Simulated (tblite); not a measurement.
## C$_{23}$H$_{20}$Si: geometry relaxation (part 1 of 2)

C$_{23}$H$_{20}$Si, computed with GFN2-xTB geometry optimisation, gas phase (tblite 0.8.0).

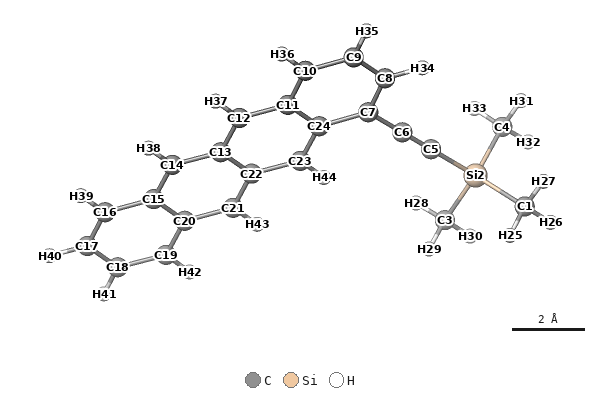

*The structure as given in the input (ball-and-stick view, seen at a tilt; atoms are numbered from 1 in the order of the input).*

Bond lengths as drawn: C–C 1.21 to 1.44 Å, C–H 1.08 to 1.10 Å and C–Si 1.88 Å.

## Input file
```
{"job": {"kind": "relax", "xc": "GFN2-xTB", "basis": "xTB"}, "charge": 0, "multiplicity": 1}
C      5.660200     1.123500     1.463000
Si     4.641800    -0.326300     0.840200
C      3.916200    -1.243200     2.314200
C      5.756900    -1.489200    -0.119500
C      3.254300     0.289000    -0.267000
C      2.361200     0.679500    -0.977800
C      1.300600     1.149100    -1.823100
C      1.659000     1.859300    -2.972300
C      0.675400     2.333700    -3.833300
C     -0.673600     2.107300    -3.540600
C     -1.054500     1.398400    -2.393100
C     -2.414600     1.176300    -2.112000
C     -2.829500     0.474800    -0.965100
C     -4.184800     0.254500    -0.697600
C     -4.601300    -0.444700     0.448300
C     -5.960700    -0.668800     0.730800
C     -6.351100    -1.370000     1.865800
C     -5.391600    -1.866900     2.742000
C     -4.036300    -1.651500     2.484600
C     -3.622100    -0.947400     1.341300
C     -2.267800    -0.724400     1.063000
C     -1.856300    -0.021200    -0.083000
C     -0.491900     0.202800    -0.354600
C     -0.067400     0.902000    -1.509800
H      5.029400     1.821200     2.034900
H      6.459300     0.782700     2.118300
H      6.098900     1.675200     0.626600
H      3.318400    -2.097600     1.980200
H      3.260300    -0.580100     2.891500
H      4.702800    -1.607900     2.977500
H      6.205600    -0.983300    -0.974500
H      6.566800    -1.861900     0.521400
H      5.190900    -2.354900    -0.482600
H      2.705100     2.035500    -3.201400
H      0.952900     2.887600    -4.731000
H     -1.424200     2.493500    -4.229900
H     -3.165900     1.562500    -2.802400
H     -4.937600     0.642300    -1.384500
H     -6.723600    -0.296900     0.050000
H     -7.411900    -1.531000     2.067300
H     -5.694000    -2.413100     3.635500
H     -3.293400    -2.050700     3.183900
H     -1.508400    -1.111400     1.744400
H      0.249800    -0.191800     0.331700
```

The first line tells a small driver script what to run in tblite; the rest is the geometry in Å.

Run on 2 CPU threads, shared host.

Launched with:
```bash
OMP_NUM_THREADS=2 python <driver script> task.json out
```

## What the program printed
```
step      E/eV     max force
  0   -1662.40714    1.875
  1   -1662.58683    2.364
  2   -1662.60520    2.681
  3   -1662.64056    0.331
  4   -1662.64934    0.224
  5   -1662.65723    0.151
  6   -1662.66981    0.232
  7   -1662.67521    0.160
  8   -1662.68012    0.093
  9   -1662.68256    0.099
 10   -1662.68390    0.075
 11   -1662.68477    0.047
 12   -1662.68559    0.050
 13   -1662.68623    0.044
 14   -1662.68677    0.042
 15   -1662.68735    0.041
 16   -1662.68798    0.045
 17   -1662.68853    0.035
 18   -1662.68896    0.033
 19   -1662.68936    0.036
 20   -1662.68980    0.043
 21   -1662.69027    0.051
 22   -1662.69075    0.038
 23   -1662.69131    0.045
 24   -1662.69199    0.051
 25   -1662.69268    0.047
 26   -1662.69324    0.039
 27   -1662.69370    0.038
 28   -1662.69416    0.045
 29   -1662.69462    0.045
 30   -1662.69493    0.027
 31   -1662.69510    0.023
 32   -1662.69520    0.017
```

## Trajectory as extended XYZ (Å, eV, eV/Å), 11 of the 24 frames kept, from step=0 to step=32
```
44
Properties=species:S:1:pos:R:3:forces:R:3 step=0 energy=-1662.40714
C     5.6602    1.1235    1.4630   -0.0160   0.7380   0.1710
Si    4.6418   -0.3263    0.8402   -0.6750   0.2900  -0.4380
C     3.9162   -1.2432    2.3142   -0.4840  -0.1790   0.3810
C     5.7569   -1.4892   -0.1195    0.3440  -0.5620  -0.2690
C     3.2543    0.2890   -0.2670    0.6330  -0.2810   0.5050
C     2.3612    0.6795   -0.9778   -1.0190   0.3130  -0.5610
C     1.3006    1.1491   -1.8231    1.1390   0.1460  -0.1920
C     1.6590    1.8593   -2.9723   -0.0270  -0.5210   0.7780
C     0.6754    2.3337   -3.8333   -1.5110   0.0300  -0.0770
C    -0.6736    2.1073   -3.5406    1.4040   0.6600  -1.0530
C    -1.0545    1.3984   -2.3931   -1.3750   0.0100  -0.1050
C    -2.4146    1.1763   -2.1120    0.2820   0.0780  -0.0790
C    -2.8295    0.4748   -0.9651   -0.8120   0.6150  -1.1800
C    -4.1848    0.2545   -0.6976   -0.4700  -0.1750   0.3670
C    -4.6013   -0.4447    0.4483   -0.0750   0.5760  -1.0370
C    -5.9607   -0.6688    0.7308   -0.9060  -0.5600   0.8190
C    -6.3511   -1.3700    1.8658   -0.2930   0.6820  -1.1570
C    -5.3916   -1.8669    2.7420    1.6030  -0.0340   0.2860
C    -4.0363   -1.6515    2.4846   -1.1940  -0.6590   0.9120
C    -3.6221   -0.9474    1.3413    1.0650  -0.0140   0.1520
C    -2.2678   -0.7244    1.0630   -0.0160  -0.0930   0.0900
C    -1.8563   -0.0212   -0.0830    1.1650  -0.4790   0.9800
C    -0.4919    0.2028   -0.3546    0.3170   0.3090  -0.6950
C    -0.0674    0.9020   -1.5098    0.0130  -0.7220   1.3480
H     5.0294    1.8212    2.0349    0.3430  -0.2070  -0.2300
H     6.4593    0.7827    2.1183   -0.0110   0.1230  -0.0780
H     6.0989    1.6752    0.6266   -0.0300  -0.0640   0.2990
H     3.3184   -2.0976    1.9802    0.1530   0.1840   0.2100
H     3.2603   -0.5801    2.8915    0.1880  -0.2940  -0.0900
H     4.7028   -1.6079    2.9775   -0.2140   0.0240  -0.0800
H     6.2056   -0.9833   -0.9745   -0.0300  -0.1950   0.0820
H     6.5668   -1.8619    0.5214   -0.2260   0.0790  -0.2880
H     5.1909   -2.3549   -0.4826    0.2760   0.2320   0.0180
H     2.7051    2.0355   -3.2014   -0.1580  -0.0750   0.1360
H     0.9529    2.8876   -4.7310   -0.1000  -0.1900   0.3020
H    -1.4242    2.4935   -4.2299    0.1180  -0.1680   0.2860
H    -3.1659    1.5625   -2.8024    0.2330  -0.1230   0.2210
H    -4.9376    0.6423   -1.3845    0.2220  -0.1170   0.1890
H    -6.7236   -0.2969    0.0500    0.2350  -0.0350   0.1170
H    -7.4119   -1.5310    2.0673    0.3700   0.0530  -0.0790
H    -5.6940   -2.4131    3.6355    0.1000   0.1570  -0.2850
H    -3.2934   -2.0507    3.1839   -0.2620   0.2240  -0.3630
H    -1.5084   -1.1114    1.7444   -0.2510   0.1210  -0.1920
H     0.2498   -0.1918    0.3317   -0.0500   0.1030  -0.1240
44
Properties=species:S:1:pos:R:3:forces:R:3 step=2 energy=-1662.60520
C     5.6601    1.1373    1.4662   -0.0140  -0.0370  -0.0320
Si    4.6291   -0.3210    0.8323   -0.2520   0.1070  -0.1900
C     3.9068   -1.2466    2.3213   -0.0250   0.0240  -0.0470
C     5.7632   -1.4995   -0.1250   -0.0580   0.0640  -0.0300
C     3.2466    0.2921   -0.2729    1.8560  -0.8220   1.4830
C     2.3621    0.6761   -0.9714   -2.0500   0.8370  -1.5120
C     1.3186    1.1512   -1.8260    0.0620  -0.2140   0.3480
C     1.6560    1.8505   -2.9601   -0.0980  -0.0310  -0.0080
C     0.6555    2.3348   -3.8346    0.2030  -0.0350   0.1090
C    -0.6560    2.1179   -3.5582   -0.2290  -0.1180   0.1560
C    -1.0727    1.3988   -2.3949    0.2800   0.0590  -0.0650
C    -2.4127    1.1797   -2.1168   -0.0370   0.0110  -0.0080
C    -2.8397    0.4819   -0.9801    0.1790  -0.1370   0.1980
C    -4.1944    0.2537   -0.6941    0.0730   0.0530  -0.0270
C    -4.6016   -0.4377    0.4349   -0.0310  -0.1590   0.2270
C    -5.9770   -0.6765    0.7411    0.1620   0.0960  -0.1880
C    -6.3541   -1.3606    1.8497    0.1800  -0.1360   0.2330
C    -5.3696   -1.8667    2.7462   -0.2770   0.1030  -0.1170
C    -4.0514   -1.6629    2.5000    0.2280   0.1080  -0.2100
C    -3.6072   -0.9471    1.3432   -0.1730  -0.0150   0.0300
C    -2.2654   -0.7275    1.0668    0.0470   0.0200  -0.0560
C    -1.8400   -0.0259   -0.0715   -0.1600   0.1440  -0.2140
C    -0.4831    0.2052   -0.3629    0.0300  -0.1270   0.1080
C    -0.0688    0.8929   -1.4912    0.0930   0.2240  -0.2940
H     5.0364    1.8185    2.0308    0.0520   0.1550   0.0460
H     6.4588    0.7861    2.1162   -0.0170   0.1080  -0.0560
H     6.0989    1.6749    0.6332    0.0730   0.1130   0.0780
H     3.3210   -2.0946    1.9854   -0.0520  -0.0690   0.1240
H     3.2634   -0.5864    2.8908   -0.0700  -0.0710   0.1270
H     4.6975   -1.6074    2.9758   -0.1190  -0.0050  -0.0130
H     6.2054   -0.9882   -0.9733    0.0540  -0.1270  -0.0610
H     6.5626   -1.8607    0.5151    0.0220  -0.0430  -0.0780
H     5.1971   -2.3511   -0.4831    0.0970  -0.0840  -0.1090
H     2.7002    2.0334   -3.1978   -0.1880  -0.0640   0.1050
H     0.9502    2.8826   -4.7231   -0.0310  -0.0800   0.1310
H    -1.4214    2.4899   -4.2238   -0.0430  -0.0060   0.0020
H    -3.1606    1.5600   -2.7978   -0.0180   0.0260  -0.0450
H    -4.9335    0.6397   -1.3805   -0.0750   0.0030  -0.0220
H    -6.7186   -0.2976    0.0527   -0.0160   0.0310  -0.0200
H    -7.4031   -1.5297    2.0654    0.1480   0.0120  -0.0230
H    -5.6913   -2.4091    3.6283    0.0460   0.0640  -0.1220
H    -3.2994   -2.0459    3.1762    0.0020   0.0140  -0.0090
H    -1.5135   -1.1091    1.7410    0.0310  -0.0350   0.0770
H     0.2489   -0.1889    0.3280    0.1160   0.0410  -0.0280
44
Properties=species:S:1:pos:R:3:forces:R:3 step=5 energy=-1662.65723
C     5.6584    1.1383    1.4651   -0.0280   0.0430  -0.0160
Si    4.6236   -0.3187    0.8285   -0.0030   0.0010   0.0000
C     3.9038   -1.2457    2.3199   -0.0630   0.0070  -0.0080
C     5.7613   -1.4985   -0.1268   -0.0200  -0.0050  -0.0400
C     3.2526    0.2887   -0.2672   -0.0090  -0.0100   0.0130
C     2.3492    0.6781   -0.9748   -0.1020  -0.0150   0.0270
C     1.3159    1.1477   -1.8208   -0.0540  -0.0400   0.0650
C     1.6513    1.8471   -2.9573   -0.0580  -0.0390   0.0440
C     0.6559    2.3324   -3.8289    0.0550  -0.0160   0.0350
C    -0.6584    2.1160   -3.5563   -0.1460  -0.0200   0.0220
C    -1.0696    1.4005   -2.3966    0.0570  -0.0150   0.0440
C    -2.4111    1.1797   -2.1162   -0.0660   0.0320  -0.0560
C    -2.8375    0.4805   -0.9794    0.0640  -0.0440   0.0810
C    -4.1926    0.2541   -0.6921   -0.0060   0.0470  -0.0640
C    -4.6021   -0.4401    0.4373    0.0660  -0.0250   0.0380
C    -5.9738   -0.6761    0.7388    0.0180   0.0570  -0.1130
C    -6.3484   -1.3610    1.8507    0.0420  -0.0060   0.0150
C    -5.3699   -1.8626    2.7427   -0.0330   0.0280  -0.0280
C    -4.0491   -1.6611    2.4951    0.1470   0.0190  -0.0270
C    -3.6077   -0.9472    1.3438   -0.0170   0.0360  -0.0740
C    -2.2646   -0.7266    1.0642    0.0700  -0.0230   0.0370
C    -1.8395   -0.0239   -0.0736   -0.0360   0.0360  -0.0800
C    -0.4816    0.2036   -0.3651    0.0550  -0.0590   0.0740
C    -0.0677    0.8966   -1.4940   -0.0640   0.0410  -0.0610
H     5.0402    1.8253    2.0322    0.0490   0.0990   0.0170
H     6.4584    0.7912    2.1137   -0.0040   0.0550  -0.0250
H     6.1024    1.6805    0.6375    0.0470   0.0900   0.0440
H     3.3185   -2.0976    1.9919   -0.0530  -0.0490   0.0840
H     3.2602   -0.5907    2.8967   -0.0610  -0.0550   0.0850
H     4.6918   -1.6077    2.9752   -0.0580  -0.0020  -0.0070
H     6.2081   -0.9946   -0.9767    0.0400  -0.0770  -0.0630
H     6.5628   -1.8624    0.5105   -0.0050  -0.0150  -0.0560
H     5.2025   -2.3546   -0.4884    0.0670  -0.0550  -0.0810
H     2.6921    2.0302   -3.1925   -0.0620  -0.0460   0.0730
H     0.9490    2.8787   -4.7166   -0.0010  -0.0480   0.0830
H    -1.4233    2.4891   -4.2230   -0.0180  -0.0140   0.0150
H    -3.1607    1.5608   -2.7991    0.0400  -0.0060   0.0130
H    -4.9356    0.6391   -1.3803    0.0130  -0.0300   0.0460
H    -6.7186   -0.2963    0.0521    0.0250   0.0090   0.0070
H    -7.3956   -1.5292    2.0644    0.0650   0.0000  -0.0040
H    -5.6891   -2.4060    3.6224    0.0280   0.0320  -0.0570
H    -3.2997   -2.0447    3.1748   -0.0010   0.0180  -0.0240
H    -1.5133   -1.1100    1.7433   -0.0280   0.0090  -0.0040
H     0.2549   -0.1868    0.3265    0.0500   0.0540  -0.0730
44
Properties=species:S:1:pos:R:3:forces:R:3 step=7 energy=-1662.67521
C     5.6542    1.1452    1.4628    0.0290   0.0720   0.0060
Si    4.6173   -0.3162    0.8245    0.0980  -0.0420   0.0710
C     3.8936   -1.2446    2.3188   -0.0480  -0.0340   0.0510
C     5.7583   -1.4994   -0.1331    0.0290  -0.0440  -0.0630
C     3.2473    0.2889   -0.2686    0.1010  -0.0610   0.1080
C     2.3371    0.6736   -0.9664   -0.1280   0.0130  -0.0360
C     1.3089    1.1425   -1.8129   -0.0700  -0.0240   0.0530
C     1.6414    1.8383   -2.9475    0.0210   0.0440  -0.0310
C     0.6519    2.3273   -3.8187   -0.0250  -0.0110  -0.0230
C    -0.6641    2.1143   -3.5551   -0.0740  -0.0080   0.0400
C    -1.0703    1.4013   -2.3959   -0.0350  -0.0340   0.0570
C    -2.4106    1.1805   -2.1167   -0.1100   0.0000  -0.0110
C    -2.8351    0.4802   -0.9801    0.0560  -0.0150   0.0770
C    -4.1902    0.2560   -0.6909    0.0270   0.0340  -0.1020
C    -4.5985   -0.4408    0.4361    0.0670   0.0300  -0.0250
C    -5.9700   -0.6747    0.7330    0.0440   0.0720  -0.0950
C    -6.3394   -1.3576    1.8458   -0.0130  -0.0010   0.0060
C    -5.3631   -1.8554    2.7367    0.0040  -0.0200  -0.0240
C    -4.0427   -1.6589    2.4892    0.1080   0.0310   0.0030
C    -3.6033   -0.9451    1.3400    0.0070   0.0190  -0.0690
C    -2.2604   -0.7260    1.0617    0.0580  -0.0090   0.0340
C    -1.8349   -0.0229   -0.0753   -0.0650  -0.0200  -0.0370
C    -0.4776    0.2008   -0.3678   -0.0200  -0.0280   0.1320
C    -0.0714    0.8990   -1.4936   -0.1010  -0.0330  -0.0190
H     5.0493    1.8410    2.0346   -0.0110   0.0420   0.0010
H     6.4576    0.8017    2.1088   -0.0120  -0.0150   0.0100
H     6.1103    1.6946    0.6464   -0.0070   0.0500  -0.0340
H     3.3112   -2.1049    2.0068   -0.0620  -0.0150  -0.0010
H     3.2516   -0.6008    2.9105   -0.0580  -0.0010   0.0140
H     4.6802   -1.6082    2.9738    0.0240   0.0080  -0.0030
H     6.2146   -1.0085   -0.9860    0.0030   0.0110  -0.0460
H     6.5622   -1.8653    0.5001   -0.0110   0.0080   0.0080
H     5.2147   -2.3628   -0.5014   -0.0180  -0.0280  -0.0340
H     2.6782    2.0224   -3.1799    0.0880  -0.0230   0.0270
H     0.9481    2.8705   -4.7026    0.0480   0.0220  -0.0260
H    -1.4280    2.4870   -4.2208   -0.0350   0.0050  -0.0180
H    -3.1582    1.5615   -2.8002    0.0070  -0.0010   0.0030
H    -4.9371    0.6362   -1.3767    0.0250  -0.0040   0.0190
H    -6.7167   -0.2934    0.0510    0.0200   0.0160  -0.0290
H    -7.3818   -1.5287    2.0629   -0.0660  -0.0090   0.0100
H    -5.6843   -2.3999    3.6112    0.0080  -0.0140   0.0430
H    -3.2992   -2.0417    3.1712    0.0810  -0.0120   0.0200
H    -1.5150   -1.1102    1.7458    0.0090   0.0100  -0.0140
H     0.2672   -0.1805    0.3197    0.0090   0.0220  -0.0540
44
Properties=species:S:1:pos:R:3:forces:R:3 step=9 energy=-1662.68256
C     5.6539    1.1527    1.4620    0.0250   0.0280   0.0040
Si    4.6200   -0.3175    0.8268    0.0260  -0.0160   0.0250
C     3.8859   -1.2461    2.3212   -0.0070  -0.0230   0.0330
C     5.7584   -1.5023   -0.1398    0.0190  -0.0210  -0.0260
C     3.2461    0.2873   -0.2663   -0.0410  -0.0030   0.0050
C     2.3287    0.6697   -0.9600    0.0470  -0.0450   0.0740
C     1.3015    1.1399   -1.8081   -0.0080  -0.0110   0.0230
C     1.6372    1.8357   -2.9427    0.0300   0.0280  -0.0130
C     0.6483    2.3243   -3.8153   -0.0740  -0.0180   0.0070
C    -0.6705    2.1131   -3.5523    0.0840   0.0190  -0.0130
C    -1.0749    1.4002   -2.3932   -0.0550  -0.0020  -0.0140
C    -2.4148    1.1802   -2.1163   -0.0190  -0.0080   0.0190
C    -2.8325    0.4803   -0.9782   -0.0150   0.0150  -0.0290
C    -4.1868    0.2577   -0.6944   -0.0020  -0.0200   0.0040
C    -4.5935   -0.4385    0.4326   -0.0090   0.0100  -0.0170
C    -5.9657   -0.6714    0.7274    0.0100   0.0110   0.0140
C    -6.3353   -1.3549    1.8417   -0.0090  -0.0020  -0.0050
C    -5.3580   -1.8532    2.7325    0.0540  -0.0120  -0.0180
C    -4.0352   -1.6561    2.4864   -0.0470  -0.0060   0.0280
C    -3.5994   -0.9435    1.3353    0.0140  -0.0170   0.0270
C    -2.2564   -0.7259    1.0616   -0.0090  -0.0060   0.0030
C    -1.8343   -0.0246   -0.0761    0.0010  -0.0310   0.0470
C    -0.4782    0.1993   -0.3641   -0.0230   0.0280  -0.0010
C    -0.0787    0.8970   -1.4923   -0.0010  -0.0260   0.0150
H     5.0529    1.8512    2.0358   -0.0240   0.0060  -0.0130
H     6.4566    0.8061    2.1072   -0.0010  -0.0080   0.0220
H     6.1135    1.7045    0.6485   -0.0290   0.0180  -0.0420
H     3.3037   -2.1092    2.0138   -0.0390   0.0140  -0.0240
H     3.2438   -0.6057    2.9179   -0.0320   0.0070  -0.0230
H     4.6760   -1.6080    2.9731    0.0200  -0.0020   0.0140
H     6.2178   -1.0146   -0.9935   -0.0160   0.0310  -0.0230
H     6.5613   -1.8664    0.4955    0.0040  -0.0030   0.0090
H     5.2194   -2.3685   -0.5099   -0.0370  -0.0020  -0.0090
H     2.6768    2.0172   -3.1721    0.0310  -0.0220   0.0260
H     0.9504    2.8677   -4.6972    0.0210   0.0200  -0.0320
H    -1.4324    2.4862   -4.2206   -0.0280  -0.0020   0.0010
H    -3.1577    1.5621   -2.8011   -0.0570   0.0060  -0.0110
H    -4.9367    0.6352   -1.3747    0.0080   0.0340  -0.0450
H    -6.7147   -0.2906    0.0480    0.0320   0.0230  -0.0430
H    -7.3786   -1.5288    2.0626    0.0000   0.0140  -0.0200
H    -5.6812   -2.3975    3.6080    0.0270   0.0060   0.0090
H    -3.2937   -2.0409    3.1706    0.0700   0.0080  -0.0100
H    -1.5145   -1.1100    1.7467    0.0500  -0.0020   0.0060
H     0.2746   -0.1768    0.3142    0.0090  -0.0190   0.0160
```

The GFN2-xTB geometry optimisation behind this (44 atoms in its input) took 3.3 s of wall time on 2 threads of AMD EPYC 7R43, with a peak memory of 0.18 GiB. The machine was shared with other jobs.
